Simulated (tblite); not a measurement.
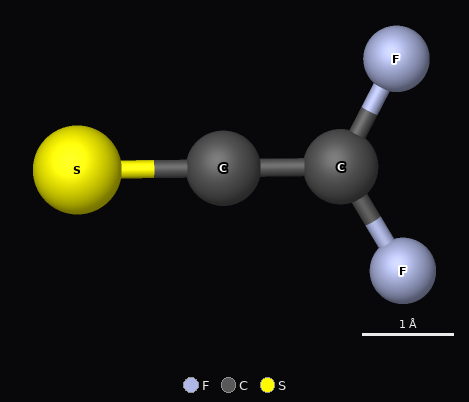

Figure 1. The input geometry (ball-and-stick view, seen on its broad side). Bond lengths as drawn: C–C 1.30 Å, C–F 1.35 Å and C–S 1.62 Å.

## Run report: C2F2S, geometry relaxation

- system: C2F2S
- method: GFN2-xTB geometry optimisation, gas phase (tblite 0.8.0)

The input:
```
{"job": {"kind": "relax", "xc": "GFN2-xTB", "basis": "xTB"}, "charge": 0, "multiplicity": 1}
F     -1.088800    -1.198100     0.494000
C     -0.542500     0.000500     0.205300
F     -1.201500     1.160400     0.427900
C      0.668600     0.013300    -0.271900
S      2.172900     0.026800    -0.872300
```

The first line tells a small driver script what to run in tblite; the rest is the geometry in Å.

Run as:
```bash
OMP_NUM_THREADS=1 python <driver script> task.json out
```

What the program printed:
```
step      E/eV     max force
  0    -459.81540    3.607
  1    -459.90887    3.310
  2    -459.99397    0.831
  3    -460.01767    0.573
  4    -460.04475    0.408
  5    -460.05057    0.245
  6    -460.05373    0.038
  7    -460.05378    0.031
  8    -460.05382    0.022
  9    -460.05387    0.026
 10    -460.05390    0.023
 11    -460.05393    0.020
 12    -460.05397    0.029
 13    -460.05402    0.032
 14    -460.05406    0.021
 15    -460.05407    0.015
 16    -460.05408    0.013
 17    -460.05409    0.014
 18    -460.05411    0.015
 19    -460.05412    0.009
```

Trajectory as extended XYZ (Å, eV, eV/Å), 20 frames, from step=0 to step=19:
```
5
Properties=species:S:1:pos:R:3:forces:R:3 step=0 energy=-459.81540
F    -1.0888   -1.1981    0.4940   -0.6270   0.8780   0.1890
C    -0.5425    0.0005    0.2053    0.2690   0.0650  -0.0560
F    -1.2015    1.1604    0.4279   -0.2720  -1.1120   0.1380
C     0.6686    0.0133   -0.2719    3.3420   0.2020  -1.3420
S     2.1729    0.0268   -0.8723   -2.7130  -0.0330   1.0700
5
Properties=species:S:1:pos:R:3:forces:R:3 step=1 energy=-459.90887
F    -1.0978   -1.1856    0.4966   -0.4630   0.6650   0.1420
C    -0.5387    0.0015    0.2045    2.4790  -0.0330  -0.9520
F    -1.2054    1.1445    0.4298   -0.2590  -0.7300   0.1250
C     0.7163    0.0161   -0.2911   -3.0740   0.0960   1.2240
S     2.1341    0.0263   -0.8571    1.3170   0.0020  -0.5390
5
Properties=species:S:1:pos:R:3:forces:R:3 step=2 energy=-459.99397
F    -1.1041   -1.1766    0.4986   -0.2820   0.7800   0.0580
C    -0.5151    0.0014    0.1956    0.0100  -0.0680   0.0420
F    -1.2086    1.1341    0.4315   -0.0970  -0.8150   0.0590
C     0.6993    0.0177   -0.2844    0.1190   0.1040  -0.0470
S     2.1371    0.0262   -0.8584    0.2500  -0.0010  -0.1120
5
Properties=species:S:1:pos:R:3:forces:R:3 step=3 energy=-460.01767
F    -1.1108   -1.1610    0.5002   -0.3110   0.4730   0.0870
C    -0.5088    0.0003    0.1940   -0.1940  -0.0580   0.1160
F    -1.2113    1.1175    0.4329   -0.1890  -0.4940   0.0840
C     0.7000    0.0199   -0.2847    0.4930   0.0750  -0.1960
S     2.1394    0.0262   -0.8596    0.2010   0.0040  -0.0910
5
Properties=species:S:1:pos:R:3:forces:R:3 step=4 energy=-460.04475
F    -1.1303   -1.1286    0.5056   -0.3030  -0.1760   0.1210
C    -0.4982   -0.0025    0.1921    0.0010  -0.0090   0.0220
F    -1.2220    1.0827    0.4379   -0.3050   0.1710   0.1050
C     0.7096    0.0250   -0.2885    0.3800  -0.0030  -0.1480
S     2.1495    0.0262   -0.8643    0.2270   0.0170  -0.0990
5
Properties=species:S:1:pos:R:3:forces:R:3 step=5 energy=-460.05057
F    -1.1390   -1.1239    0.5085   -0.1710  -0.1530   0.0680
C    -0.4946   -0.0032    0.1915   -0.0280   0.0060   0.0300
F    -1.2287    1.0774    0.4405   -0.1820   0.1530   0.0570
C     0.7153    0.0261   -0.2907    0.1920  -0.0250  -0.0720
S     2.1556    0.0265   -0.8670    0.1890   0.0190  -0.0830
5
Properties=species:S:1:pos:R:3:forces:R:3 step=6 energy=-460.05373
F    -1.1475   -1.1231    0.5115   -0.0130  -0.0220   0.0000
C    -0.4931   -0.0036    0.1919    0.0300   0.0110   0.0030
F    -1.2361    1.0763    0.4431   -0.0160   0.0300  -0.0020
C     0.7211    0.0261   -0.2929    0.0020  -0.0380   0.0030
S     2.1643    0.0271   -0.8708   -0.0030   0.0190  -0.0040
5
Properties=species:S:1:pos:R:3:forces:R:3 step=7 energy=-460.05378
F    -1.1476   -1.1238    0.5114   -0.0010   0.0070  -0.0060
C    -0.4929   -0.0034    0.1920    0.0000   0.0040   0.0150
F    -1.2363    1.0772    0.4431    0.0010   0.0020  -0.0070
C     0.7212    0.0255   -0.2929   -0.0020  -0.0310   0.0040
S     2.1642    0.0274   -0.8708    0.0030   0.0180  -0.0060
5
Properties=species:S:1:pos:R:3:forces:R:3 step=8 energy=-460.05382
F    -1.1477   -1.1240    0.5113   -0.0010   0.0160  -0.0060
C    -0.4929   -0.0032    0.1924   -0.0030  -0.0010   0.0140
F    -1.2364    1.0776    0.4429    0.0090  -0.0080  -0.0090
C     0.7212    0.0246   -0.2928   -0.0010  -0.0220   0.0030
S     2.1643    0.0279   -0.8710   -0.0040   0.0160  -0.0030
5
Properties=species:S:1:pos:R:3:forces:R:3 step=9 energy=-460.05387
F    -1.1480   -1.1238    0.5110   -0.0060   0.0170  -0.0020
C    -0.4925   -0.0030    0.1932   -0.0070  -0.0110   0.0110
F    -1.2364    1.0781    0.4425    0.0190  -0.0150  -0.0100
C     0.7213    0.0225   -0.2926    0.0010  -0.0030   0.0000
S     2.1643    0.0291   -0.8713   -0.0070   0.0120   0.0000
5
Properties=species:S:1:pos:R:3:forces:R:3 step=10 energy=-460.05390
F    -1.1485   -1.1234    0.5108   -0.0120   0.0070   0.0030
C    -0.4922   -0.0031    0.1939   -0.0040  -0.0150   0.0060
F    -1.2362    1.0780    0.4421    0.0200  -0.0080  -0.0090
C     0.7214    0.0211   -0.2925    0.0010   0.0070  -0.0010
S     2.1642    0.0302   -0.8716   -0.0050   0.0090   0.0010
5
Properties=species:S:1:pos:R:3:forces:R:3 step=11 energy=-460.05393
F    -1.1493   -1.1228    0.5108   -0.0170  -0.0070   0.0070
C    -0.4919   -0.0034    0.1946    0.0010  -0.0150  -0.0010
F    -1.2358    1.0778    0.4416    0.0170   0.0020  -0.0060
C     0.7215    0.0200   -0.2924    0.0000   0.0120  -0.0010
S     2.1641    0.0312   -0.8718   -0.0010   0.0070   0.0010
5
Properties=species:S:1:pos:R:3:forces:R:3 step=12 energy=-460.05397
F    -1.1505   -1.1223    0.5109   -0.0190  -0.0190   0.0110
C    -0.4915   -0.0041    0.1955    0.0060  -0.0130  -0.0070
F    -1.2348    1.0776    0.4408    0.0120   0.0130  -0.0030
C     0.7216    0.0189   -0.2923   -0.0020   0.0130  -0.0020
S     2.1639    0.0328   -0.8720    0.0040   0.0060   0.0000
5
Properties=species:S:1:pos:R:3:forces:R:3 step=13 energy=-460.05402
F    -1.1526   -1.1220    0.5112   -0.0160  -0.0250   0.0130
C    -0.4910   -0.0054    0.1966    0.0070  -0.0070  -0.0150
F    -1.2330    1.0776    0.4395    0.0040   0.0200   0.0030
C     0.7216    0.0176   -0.2922   -0.0030   0.0080  -0.0020
S     2.1637    0.0351   -0.8723    0.0080   0.0040   0.0010
5
Properties=species:S:1:pos:R:3:forces:R:3 step=14 energy=-460.05406
F    -1.1546   -1.1222    0.5117   -0.0080  -0.0160   0.0110
C    -0.4908   -0.0068    0.1973    0.0030  -0.0020  -0.0170
F    -1.2311    1.0780    0.4385    0.0000   0.0150   0.0060
C     0.7216    0.0166   -0.2921   -0.0020  -0.0010  -0.0020
S     2.1635    0.0372   -0.8725    0.0070   0.0040   0.0020
5
Properties=species:S:1:pos:R:3:forces:R:3 step=15 energy=-460.05407
F    -1.1554   -1.1226    0.5121    0.0000  -0.0030   0.0070
C    -0.4908   -0.0074    0.1973   -0.0030   0.0010  -0.0150
F    -1.2302    1.0785    0.4381    0.0000   0.0050   0.0060
C     0.7215    0.0163   -0.2922   -0.0010  -0.0070  -0.0020
S     2.1635    0.0380   -0.8725    0.0040   0.0040   0.0030
5
Properties=species:S:1:pos:R:3:forces:R:3 step=16 energy=-460.05408
F    -1.1556   -1.1229    0.5124    0.0040   0.0060   0.0040
C    -0.4910   -0.0076    0.1970   -0.0060   0.0010  -0.0110
F    -1.2299    1.0788    0.4381    0.0020  -0.0030   0.0050
C     0.7215    0.0163   -0.2922    0.0000  -0.0080  -0.0020
S     2.1636    0.0383   -0.8724    0.0010   0.0040   0.0040
5
Properties=species:S:1:pos:R:3:forces:R:3 step=17 energy=-460.05409
F    -1.1557   -1.1230    0.5128    0.0060   0.0130   0.0010
C    -0.4913   -0.0078    0.1963   -0.0080   0.0010  -0.0060
F    -1.2295    1.0790    0.4383    0.0030  -0.0090   0.0030
C     0.7214    0.0160   -0.2924    0.0010  -0.0080  -0.0020
S     2.1637    0.0387   -0.8722   -0.0020   0.0030   0.0040
5
Properties=species:S:1:pos:R:3:forces:R:3 step=18 energy=-460.05411
F    -1.1561   -1.1230    0.5134    0.0060   0.0140  -0.0010
C    -0.4916   -0.0081    0.1954   -0.0080   0.0000  -0.0010
F    -1.2289    1.0792    0.4385    0.0040  -0.0110   0.0010
C     0.7214    0.0153   -0.2925    0.0020  -0.0050  -0.0010
S     2.1638    0.0395   -0.8720   -0.0040   0.0020   0.0030
5
Properties=species:S:1:pos:R:3:forces:R:3 step=19 energy=-460.05412
F    -1.1565   -1.1226    0.5138    0.0030   0.0080  -0.0020
C    -0.4918   -0.0085    0.1948   -0.0040   0.0000   0.0020
F    -1.2283    1.0792    0.4386    0.0020  -0.0070  -0.0010
C     0.7214    0.0144   -0.2927    0.0010  -0.0020   0.0000
S     2.1639    0.0404   -0.8718   -0.0030   0.0010   0.0010
```

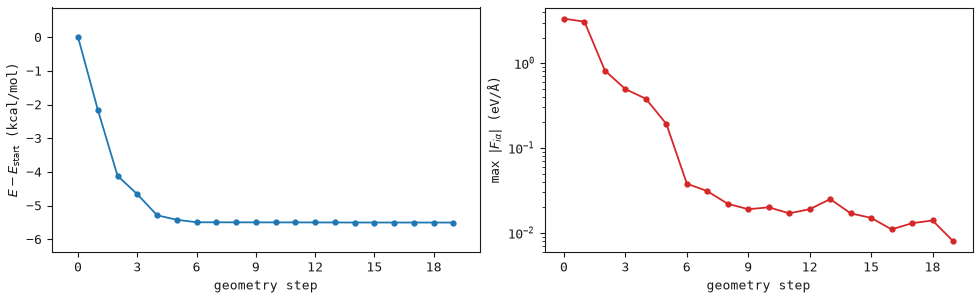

Figure 2. Progress of the relaxation, step by step (steps are counted from 0).

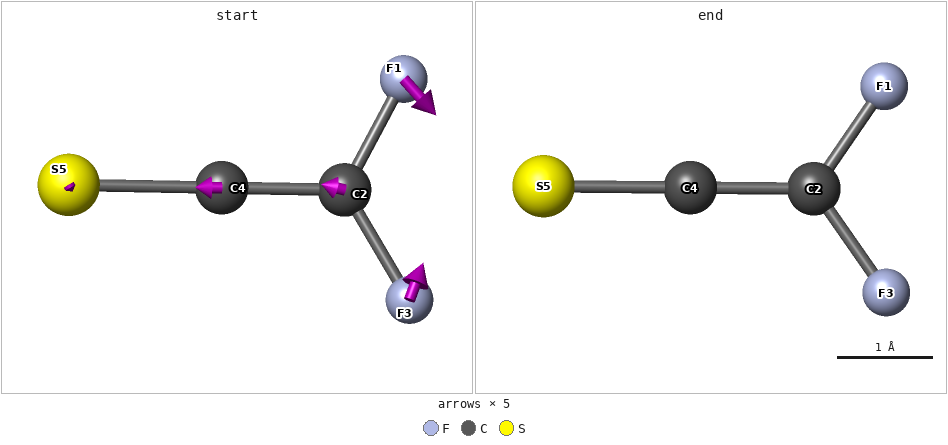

Figure 3. Before (left) and after (right) the relaxation, at one scale (ball-and-stick view, seen at a tilt). The pink arrows give the displacements, magnified 5 times. Over 19 geometry steps the energy falls by 5.51 kcal/mol. Largest force component: 3.3 eV/Å at the start, 0.008 eV/Å at the end. The largest move after the best rigid fit is that of F1, 0.10 Å. By element the largest moves are F 0.10 Å, C 0.06 Å, S 0.02 Å. Among the contacts that change: C4–S5 1.620 → 1.555 Å, C2–F3 1.352 → 1.336 Å, C2–C4 1.302 → 1.308 Å. Among the angles that change: F1–C2–F3 122.0° → 111.2°, F1–C2–C4 117.7° → 124.4°, F3–C2–C4 120.3° → 124.4°. (Atoms are counted from 1 in the order of the input.)

Summary:

| quantity | value |
| --- | --- |
| outcome | converged |
| total energy | −460.0541 eV |
| hardware | 1 CPU thread, shared host |
| peak memory | 0.18 GiB |

Run time: the GFN2-xTB geometry optimisation behind this (5 atoms in its input) took 0.09 s of wall time on one thread of Arm Neoverse N1. The machine was shared, so the time is rough.
